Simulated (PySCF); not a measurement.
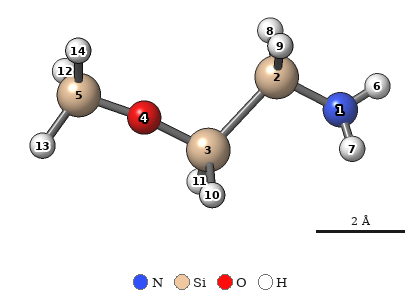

The starting structure (ball-and-stick view, seen at a tilt; atoms are numbered from 1 in the order of the input). Bond lengths as drawn: H–N 1.01 to 1.03 Å, H–Si 1.44 to 1.50 Å, N–Si 1.70 Å, O–Si 1.58 to 1.67 Å and Si–Si 2.29 Å.

# Si3NH9O: geometry relaxation

System: Si3NH9O.
Method: PBE0-D3(BJ)/def2-SVP geometry optimisation, gas phase (PySCF 2.14.0).

It belongs to a series of runs on one base structure; here: H on Si replaced by OSiH3.

### Input file
```
{"job": {"xc": "PBE0", "basis": "def2-SVP", "d3": "d3bj", "grid": 1, "shake": 0.01, "kind": "geom"}, "charge": 0, "multiplicity": 1}
N     -3.035980     0.070890     0.156650
Si    -1.557050    -0.596560     0.648290
Si     0.026150     0.902330    -0.040690
O      1.501500     0.205830     0.329220
Si     2.978500    -0.357350     0.354160
H     -3.903520    -0.433440     0.280910
H     -3.236110     1.064280     0.345930
H     -1.545950    -1.902530    -0.013380
H     -1.506310    -0.898430     2.119400
H      0.080490     2.194540     0.685080
H      0.100190     1.230010    -1.454940
H      3.136510    -1.262810    -0.760590
H      3.864320     0.797170     0.243710
H      3.090100    -1.028990     1.658540
```

The first line tells a small driver script what to run in PySCF; the rest is the geometry in Å.

Run as:
```bash
OMP_NUM_THREADS=1 python <driver script> task.json out
```

### What the program printed
```
step   0  E = -1003.04659709  max force = 0.054506
step   1  E = -1003.06252081  max force = 0.009872
step   2  E = -1003.06302603  max force = 0.003181
step   3  E = -1003.06310294  max force = 0.000727
step   4  E = -1003.06315056  max force = 0.001757
step   5  E = -1003.06324716  max force = 0.003479
step   6  E = -1003.06334962  max force = 0.003596
step   7  E = -1003.06345792  max force = 0.002016
step   8  E = -1003.06352636  max force = 0.000954
step   9  E = -1003.06357358  max force = 0.001458
step  10  E = -1003.06362523  max force = 0.001927
step  11  E = -1003.06369097  max force = 0.001746
step  12  E = -1003.06373915  max force = 0.001080
step  13  E = -1003.06378025  max force = 0.000701
step  14  E = -1003.06379999  max force = 0.001115
step  15  E = -1003.06382007  max force = 0.000942
step  16  E = -1003.06383120  max force = 0.000401
optimisation converged
```

### Trajectory as extended XYZ (Å, eV, eV/Å), 16 of the 17 frames kept, from step=0 to step=16
```
14
Properties=species:S:1:pos:R:3:forces:R:3 step=0 energy=-27294.28815
N    -3.0360    0.0709    0.1567   -1.4697   1.6789  -0.2496
Si   -1.5571   -0.5966    0.6483   -0.2813  -0.4334   0.6821
Si    0.0261    0.9023   -0.0407    1.8172  -0.1075   0.6506
O     1.5015    0.2058    0.3292   -2.8028   0.8295  -0.1397
Si    2.9785   -0.3574    0.3542    0.9466  -0.2265   0.5810
H    -3.9035   -0.4334    0.2809   -0.0873  -0.2590  -0.0417
H    -3.2361    1.0643    0.3459    0.2175  -0.6219  -0.1291
H    -1.5459   -1.9025   -0.0134    0.4418  -0.5646  -0.3067
H    -1.5063   -0.8984    2.1194    0.3857   0.0751   0.0879
H     0.0805    2.1945    0.6851   -0.4943   0.2866   0.1696
H     0.1002    1.2300   -1.4549   -0.4042   0.1016  -0.8815
H     3.1365   -1.2628   -0.7606    0.4355  -0.7315  -0.6951
H     3.8643    0.7972    0.2437    0.7942   0.3344  -0.0302
H     3.0901   -1.0290    1.6585    0.5011  -0.3617   0.3025
14
Properties=species:S:1:pos:R:3:forces:R:3 step=1 energy=-27294.72146
N    -3.1551    0.1217    0.1453   -0.0683   0.1595   0.0095
Si   -1.6323   -0.5614    0.6351   -0.3508  -0.1073   0.0085
Si    0.0449    0.9079   -0.0332    0.5076   0.0071   0.0836
O     1.4930    0.1895    0.3510    0.1630  -0.1175   0.0323
Si    3.0433   -0.3834    0.3769   -0.3071   0.1399   0.0253
H    -4.0072   -0.4121    0.2776   -0.0081  -0.0829  -0.0172
H    -3.3398    1.0964    0.3595    0.0249   0.0032   0.0067
H    -1.5074   -1.8814   -0.0547    0.0934  -0.0220  -0.0095
H    -1.4910   -0.8404    2.1079    0.0945   0.0156  -0.0028
H    -0.0294    2.2089    0.7042   -0.1157   0.0443  -0.0176
H     0.0258    1.2186   -1.4938   -0.1135  -0.0080  -0.0713
H     3.2617   -1.3288   -0.7542    0.0166  -0.0388  -0.0534
H     4.0103    0.7459    0.2658    0.0541   0.0365  -0.0146
H     3.2760   -1.0967    1.6643    0.0092  -0.0295   0.0205
14
Properties=species:S:1:pos:R:3:forces:R:3 step=2 energy=-27294.73520
N    -3.1694    0.1353    0.1485   -0.0009   0.0354   0.0343
Si   -1.6473   -0.5601    0.6311   -0.1251  -0.0280  -0.0177
Si    0.0586    0.8989   -0.0287    0.1636  -0.0053   0.0294
O     1.5047    0.1815    0.3589   -0.0030  -0.0002   0.0195
Si    3.0531   -0.3833    0.3798   -0.0766   0.0455  -0.0055
H    -4.0207   -0.4038    0.2724    0.0197  -0.0257  -0.0185
H    -3.3504    1.1082    0.3736    0.0159  -0.0097   0.0080
H    -1.5002   -1.8779   -0.0624    0.0064   0.0073  -0.0075
H    -1.4813   -0.8422    2.1008    0.0200   0.0061   0.0015
H    -0.0507    2.2063    0.6970   -0.0118   0.0039  -0.0168
H     0.0087    1.2029   -1.4938   -0.0144  -0.0235  -0.0091
H     3.2709   -1.3307   -0.7542    0.0050   0.0018  -0.0068
H     4.0218    0.7484    0.2623    0.0031  -0.0032  -0.0044
H     3.2950   -1.0988    1.6666   -0.0019  -0.0044  -0.0064
14
Properties=species:S:1:pos:R:3:forces:R:3 step=3 energy=-27294.73730
N    -3.1754    0.1463    0.1544    0.0123   0.0073   0.0219
Si   -1.6576   -0.5611    0.6287    0.0008  -0.0009  -0.0054
Si    0.0655    0.8892   -0.0266   -0.0116   0.0040  -0.0051
O     1.5088    0.1752    0.3653   -0.0179   0.0029   0.0374
Si    3.0583   -0.3801    0.3806    0.0155   0.0035  -0.0187
H    -4.0267   -0.3948    0.2686    0.0083  -0.0042  -0.0163
H    -3.3516    1.1167    0.3924   -0.0033  -0.0035   0.0098
H    -1.5118   -1.8750   -0.0722   -0.0171   0.0055  -0.0078
H    -1.4844   -0.8495    2.0966   -0.0002  -0.0021   0.0008
H    -0.0506    2.2012    0.6895    0.0078   0.0049  -0.0114
H     0.0095    1.1824   -1.4943    0.0100  -0.0188  -0.0014
H     3.2771   -1.3273   -0.7541    0.0019   0.0066   0.0000
H     4.0222    0.7555    0.2568   -0.0038  -0.0034   0.0002
H     3.3093   -1.0942    1.6662   -0.0026  -0.0018  -0.0039
14
Properties=species:S:1:pos:R:3:forces:R:3 step=4 energy=-27294.73859
N    -3.1790    0.1605    0.1639    0.0143   0.0041   0.0082
Si   -1.6667   -0.5629    0.6274    0.0662   0.0079   0.0099
Si    0.0698    0.8773   -0.0257   -0.0903   0.0121  -0.0283
O     1.5115    0.1671    0.3731   -0.0216  -0.0065   0.0515
Si    3.0641   -0.3762    0.3807    0.0572  -0.0144  -0.0250
H    -4.0318   -0.3809    0.2633   -0.0014   0.0067  -0.0134
H    -3.3507    1.1271    0.4191   -0.0150  -0.0020   0.0102
H    -1.5329   -1.8719   -0.0851   -0.0237   0.0029  -0.0057
H    -1.4902   -0.8624    2.0928   -0.0054  -0.0077  -0.0023
H    -0.0468    2.1956    0.6785    0.0094   0.0049  -0.0100
H     0.0145    1.1559   -1.4966    0.0168  -0.0116   0.0023
H     3.2847   -1.3226   -0.7546    0.0001   0.0061   0.0012
H     4.0194    0.7659    0.2499   -0.0042  -0.0016   0.0034
H     3.3269   -1.0878    1.6652   -0.0024  -0.0008  -0.0021
14
Properties=species:S:1:pos:R:3:forces:R:3 step=5 energy=-27294.74122
N    -3.1834    0.2023    0.1948    0.0145   0.0026  -0.0181
Si   -1.6875   -0.5690    0.6259    0.1513   0.0148   0.0366
Si    0.0775    0.8433   -0.0262   -0.1789   0.0204  -0.0674
O     1.5156    0.1427    0.3960   -0.0315  -0.0271   0.0751
Si    3.0789   -0.3659    0.3797    0.1074  -0.0326  -0.0346
H    -4.0428   -0.3345    0.2476   -0.0176   0.0211  -0.0047
H    -3.3441    1.1558    0.5006   -0.0296   0.0016   0.0105
H    -1.5966   -1.8621   -0.1211   -0.0274  -0.0025   0.0000
H    -1.5044   -0.9044    2.0829   -0.0087  -0.0157  -0.0079
H    -0.0374    2.1796    0.6431    0.0042   0.0057  -0.0076
H     0.0297    1.0800   -1.5052    0.0229   0.0057   0.0073
H     3.3041   -1.3089   -0.7576   -0.0029   0.0036   0.0013
H     4.0075    0.7957    0.2307   -0.0026   0.0022   0.0085
H     3.3756   -1.0699    1.6608   -0.0010   0.0003   0.0011
14
Properties=species:S:1:pos:R:3:forces:R:3 step=6 energy=-27294.74401
N    -3.1808    0.2571    0.2407    0.0085   0.0011  -0.0348
Si   -1.7086   -0.5789    0.6267    0.1704   0.0139   0.0471
Si    0.0829    0.7981   -0.0304   -0.1849   0.0178  -0.0875
O     1.5165    0.1091    0.4273   -0.0385  -0.0443   0.0887
Si    3.0943   -0.3519    0.3763    0.1155  -0.0318  -0.0386
H    -4.0508   -0.2641    0.2285   -0.0252   0.0259   0.0070
H    -3.3283    1.1883    0.6137   -0.0302   0.0046   0.0075
H    -1.6821   -1.8476   -0.1653   -0.0222  -0.0066   0.0046
H    -1.5178   -0.9654    2.0698   -0.0068  -0.0166  -0.0106
H    -0.0298    2.1575    0.5909   -0.0054   0.0057  -0.0049
H     0.0505    0.9802   -1.5179    0.0218   0.0220   0.0082
H     3.3247   -1.2886   -0.7652   -0.0042   0.0014  -0.0003
H     3.9848    0.8363    0.2059    0.0000   0.0053   0.0110
H     3.4373   -1.0455    1.6511    0.0011   0.0016   0.0025
14
Properties=species:S:1:pos:R:3:forces:R:3 step=7 energy=-27294.74696
N    -3.1694    0.3087    0.2905   -0.0056   0.0001  -0.0322
Si   -1.7235   -0.5918    0.6294    0.1037   0.0086   0.0335
Si    0.0839    0.7517   -0.0386   -0.0985   0.0079  -0.0748
O     1.5121    0.0737    0.4610   -0.0298  -0.0492   0.0789
Si    3.1047   -0.3359    0.3705    0.0744  -0.0124  -0.0323
H    -4.0519   -0.1854    0.2158   -0.0201   0.0160   0.0169
H    -3.3036    1.2137    0.7276   -0.0148   0.0065   0.0000
H    -1.7678   -1.8335   -0.2035   -0.0093  -0.0077   0.0060
H    -1.5250   -1.0300    2.0561   -0.0009  -0.0095  -0.0075
H    -0.0302    2.1322    0.5340   -0.0129   0.0035  -0.0009
H     0.0741    0.8831   -1.5319    0.0135   0.0277   0.0046
H     3.3392   -1.2623   -0.7786   -0.0032   0.0010  -0.0025
H     3.9529    0.8806    0.1837    0.0018   0.0058   0.0088
H     3.4971   -1.0202    1.6358    0.0017   0.0017   0.0014
14
Properties=species:S:1:pos:R:3:forces:R:3 step=9 energy=-27294.75010
N    -3.1576    0.3322    0.3213   -0.0079  -0.0069  -0.0046
Si   -1.7260   -0.6058    0.6336   -0.0608  -0.0014  -0.0112
Si    0.0798    0.7172   -0.0514    0.0750   0.0057  -0.0042
O     1.5009    0.0425    0.4902   -0.0163  -0.0235   0.0204
Si    3.1065   -0.3212    0.3603   -0.0234   0.0277  -0.0085
H    -4.0527   -0.1376    0.2376    0.0041  -0.0100   0.0161
H    -3.2751    1.2296    0.7792    0.0173   0.0029  -0.0064
H    -1.8236   -1.8405   -0.2056    0.0081  -0.0007   0.0023
H    -1.5149   -1.0621    2.0518    0.0085   0.0047   0.0044
H    -0.0491    2.1059    0.4994   -0.0024   0.0004   0.0028
H     0.1042    0.8368   -1.5451   -0.0029   0.0019  -0.0006
H     3.3422   -1.2218   -0.8088    0.0028   0.0034  -0.0040
H     3.9173    0.9222    0.1818    0.0003  -0.0003  -0.0028
H     3.5409   -1.0127    1.6076   -0.0024  -0.0040  -0.0037
14
Properties=species:S:1:pos:R:3:forces:R:3 step=10 energy=-27294.75151
N    -3.1555    0.3352    0.3288   -0.0065  -0.0130   0.0062
Si   -1.7288   -0.6136    0.6364   -0.0952  -0.0020  -0.0247
Si    0.0797    0.6997   -0.0552    0.0991   0.0150   0.0310
O     1.4941    0.0235    0.5071   -0.0037  -0.0168  -0.0049
Si    3.1053   -0.3115    0.3507   -0.0438   0.0338   0.0019
H    -4.0568   -0.1263    0.2661    0.0104  -0.0141   0.0132
H    -3.2581    1.2383    0.7793    0.0230   0.0011  -0.0081
H    -1.8447   -1.8541   -0.1919    0.0128   0.0047  -0.0018
H    -1.5081   -1.0628    2.0554    0.0068   0.0086   0.0072
H    -0.0582    2.0889    0.4934    0.0056  -0.0007   0.0003
H     0.1246    0.8231   -1.5479   -0.0092  -0.0136  -0.0040
H     3.3400   -1.1895   -0.8356    0.0053   0.0048  -0.0038
H     3.8938    0.9480    0.1832   -0.0011  -0.0024  -0.0065
H     3.5655   -1.0144    1.5821   -0.0033  -0.0056  -0.0059
14
Properties=species:S:1:pos:R:3:forces:R:3 step=11 energy=-27294.75330
N    -3.1545    0.3419    0.3404   -0.0040  -0.0179   0.0146
Si   -1.7386   -0.6252    0.6426   -0.0898   0.0013  -0.0275
Si    0.0835    0.6672   -0.0545    0.0769   0.0278   0.0611
O     1.4866   -0.0119    0.5370    0.0074  -0.0119  -0.0326
Si    3.1044   -0.2938    0.3325   -0.0371   0.0282   0.0098
H    -4.0647   -0.1058    0.3112    0.0112  -0.0118   0.0091
H    -3.2313    1.2542    0.7777    0.0198   0.0005  -0.0093
H    -1.8806   -1.8731   -0.1701    0.0164   0.0084  -0.0072
H    -1.5062   -1.0629    2.0635   -0.0011   0.0084   0.0077
H    -0.0621    2.0592    0.4868    0.0142  -0.0012  -0.0041
H     0.1565    0.7887   -1.5461   -0.0142  -0.0275  -0.0066
H     3.3350   -1.1347   -0.8813    0.0057   0.0046  -0.0027
H     3.8510    0.9927    0.1772   -0.0028  -0.0029  -0.0060
H     3.6136   -1.0119    1.5351   -0.0027  -0.0059  -0.0064
14
Properties=species:S:1:pos:R:3:forces:R:3 step=12 energy=-27294.75461
N    -3.1597    0.3387    0.3406    0.0019  -0.0157   0.0133
Si   -1.7465   -0.6291    0.6500   -0.0375   0.0040  -0.0135
Si    0.0875    0.6518   -0.0465    0.0283   0.0295   0.0555
O     1.4856   -0.0330    0.5507   -0.0029  -0.0129  -0.0344
Si    3.1049   -0.2842    0.3171   -0.0123   0.0159   0.0065
H    -4.0723   -0.1051    0.3439    0.0063  -0.0031   0.0044
H    -3.2215    1.2623    0.7560    0.0084   0.0007  -0.0067
H    -1.8889   -1.8856   -0.1487    0.0139   0.0070  -0.0082
H    -1.5115   -1.0502    2.0758   -0.0087   0.0026   0.0044
H    -0.0549    2.0443    0.4948    0.0160  -0.0001  -0.0077
H     0.1684    0.7726   -1.5378   -0.0139  -0.0266  -0.0058
H     3.3310   -1.1017   -0.9136    0.0040   0.0039  -0.0020
H     3.8274    1.0169    0.1694   -0.0025  -0.0015  -0.0016
H     3.6432   -1.0130    1.5002   -0.0012  -0.0038  -0.0042
14
Properties=species:S:1:pos:R:3:forces:R:3 step=13 energy=-27294.75573
N    -3.1671    0.3317    0.3392    0.0032  -0.0068   0.0035
Si   -1.7530   -0.6282    0.6611    0.0361   0.0058   0.0131
Si    0.0905    0.6459   -0.0333   -0.0311   0.0250   0.0188
O     1.4881   -0.0468    0.5530   -0.0121  -0.0252  -0.0144
Si    3.1068   -0.2790    0.3006    0.0199  -0.0003  -0.0026
H    -4.0790   -0.1125    0.3681   -0.0036   0.0079   0.0002
H    -3.2215    1.2658    0.7312   -0.0061   0.0016  -0.0019
H    -1.8810   -1.8914   -0.1290    0.0069   0.0020  -0.0052
H    -1.5231   -1.0347    2.0924   -0.0140  -0.0061  -0.0010
H    -0.0374    2.0396    0.5079    0.0101   0.0020  -0.0098
H     0.1621    0.7606   -1.5259   -0.0092  -0.0120  -0.0024
H     3.3295   -1.0818   -0.9403    0.0002   0.0039  -0.0020
H     3.8141    1.0307    0.1566   -0.0013   0.0015   0.0044
H     3.6639   -1.0152    1.4701    0.0009   0.0006  -0.0007
14
Properties=species:S:1:pos:R:3:forces:R:3 step=14 energy=-27294.75626
N    -3.1683    0.3339    0.3488    0.0007  -0.0004  -0.0037
Si   -1.7574   -0.6284    0.6744    0.0573   0.0063   0.0277
Si    0.0921    0.6362   -0.0237   -0.0518   0.0184  -0.0065
O     1.4895   -0.0625    0.5548   -0.0134  -0.0287  -0.0060
Si    3.1083   -0.2736    0.2841    0.0343  -0.0067  -0.0041
H    -4.0816   -0.1068    0.3829   -0.0070   0.0099  -0.0010
H    -3.2178    1.2715    0.7330   -0.0100   0.0018   0.0010
H    -1.8821   -1.8905   -0.1179    0.0026  -0.0023  -0.0014
H    -1.5341   -1.0350    2.1066   -0.0120  -0.0090  -0.0034
H    -0.0200    2.0346    0.5081    0.0034   0.0029  -0.0081
H     0.1522    0.7366   -1.5182   -0.0043   0.0001   0.0000
H     3.3283   -1.0651   -0.9646   -0.0018   0.0028  -0.0024
H     3.7980    1.0454    0.1409   -0.0002   0.0030   0.0075
H     3.6857   -1.0114    1.4426    0.0022   0.0020   0.0005
14
Properties=species:S:1:pos:R:3:forces:R:3 step=15 energy=-27294.75681
N    -3.1701    0.3288    0.3592    0.0010   0.0061  -0.0061
Si   -1.7565   -0.6259    0.6944    0.0484   0.0045   0.0301
Si    0.0900    0.6359   -0.0148   -0.0384   0.0019  -0.0248
O     1.4907   -0.0733    0.5436   -0.0101  -0.0264  -0.0030
Si    3.1096   -0.2721    0.2626    0.0244  -0.0034   0.0003
H    -4.0832   -0.1117    0.4013   -0.0062   0.0067  -0.0032
H    -3.2200    1.2726    0.7277   -0.0091   0.0008   0.0052
H    -1.8672   -1.8896   -0.0976   -0.0024  -0.0058   0.0039
H    -1.5421   -1.0298    2.1286   -0.0039  -0.0064  -0.0038
H    -0.0010    2.0372    0.5121   -0.0038   0.0037  -0.0044
H     0.1267    0.7267   -1.5109    0.0000   0.0114   0.0023
H     3.3283   -1.0527   -0.9930   -0.0025   0.0025  -0.0030
H     3.7894    1.0528    0.1261    0.0008   0.0034   0.0064
H     3.6980   -1.0143    1.4126    0.0017   0.0011   0.0003
14
Properties=species:S:1:pos:R:3:forces:R:3 step=16 energy=-27294.75711
N    -3.1668    0.3306    0.3825    0.0007   0.0085  -0.0026
Si   -1.7553   -0.6278    0.7187    0.0119   0.0022   0.0164
Si    0.0877    0.6240   -0.0109   -0.0118  -0.0100  -0.0206
O     1.4893   -0.0949    0.5355   -0.0043  -0.0104  -0.0167
Si    3.1091   -0.2652    0.2342    0.0092   0.0022   0.0132
H    -4.0827   -0.1034    0.4300   -0.0012  -0.0006  -0.0042
H    -3.2111    1.2782    0.7418   -0.0029  -0.0019   0.0068
H    -1.8684   -1.8915   -0.0734   -0.0043  -0.0061   0.0078
H    -1.5436   -1.0333    2.1524    0.0061   0.0005  -0.0007
H     0.0153    2.0305    0.5050   -0.0069   0.0023   0.0007
H     0.1058    0.7034   -1.5080    0.0030   0.0122   0.0021
H     3.3257   -1.0250   -1.0343   -0.0011   0.0014  -0.0034
H     3.7669    1.0720    0.1099    0.0003   0.0021   0.0033
H     3.7208   -1.0128    1.3685    0.0013  -0.0023  -0.0021
```

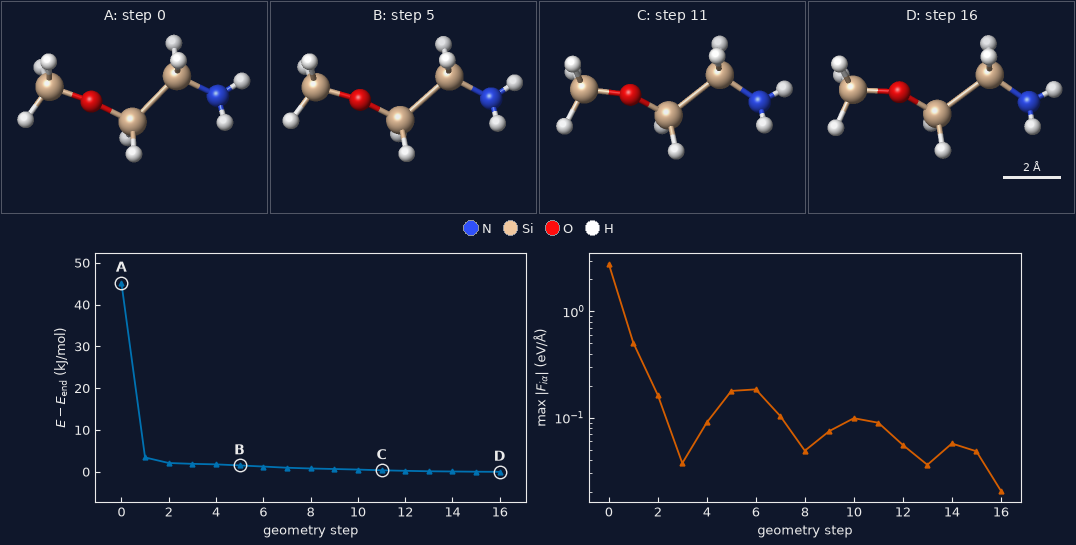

Frames of the relaxation (ball-and-stick view, seen at a tilt) above the curves, on which the letters mark them (steps are counted from 0).

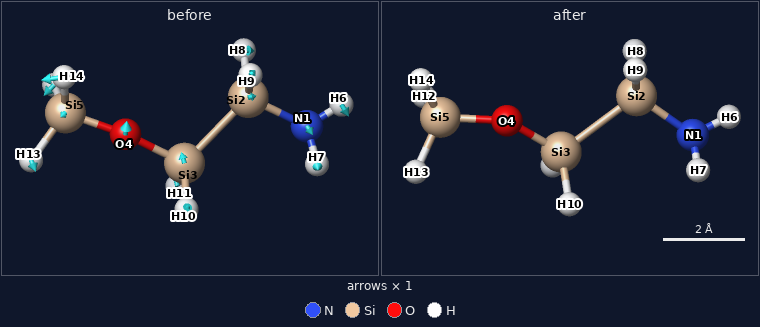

Before (left) and after (right) the relaxation, at one scale (ball-and-stick view, seen at a tilt). The teal arrows give the displacements, at true length. The energy falls by 45.2 kJ/mol in 16 geometry steps. Largest force component: 2.8 eV/Å at the start, 0.021 eV/Å at the end. The atom that moves furthest after the best rigid fit is H14 (0.58 Å). By element the largest moves are H 0.58 Å, O 0.41 Å, Si 0.29 Å, N 0.27 Å. Distances before and after: O4–Si5 1.581 → 1.656 Å, Si2–Si3 2.286 → 2.344 Å, Si5–H12 1.445 → 1.494 Å, Si3–H11 1.454 → 1.499 Å. Among the angles that change: Si3–O4–Si5 167.4° → 143.8°, Si2–Si3–H11 118.4° → 110.4°, O4–Si3–H10 102.8° → 109.4°. (Atoms are counted from 1 in the order of the input.)

### Key numbers

| quantity | value |
| --- | --- |
| outcome | converged |
| total energy | −1003.063831 hartree |
| dipole moment | 1.49 D |
| point group | C1 |
| hardware | 1 CPU thread, shared host |
| wall time | 87 s |
| peak memory | 0.52 GiB |

Hardware used: one thread of Arm Neoverse V2. The machine was shared with other jobs.
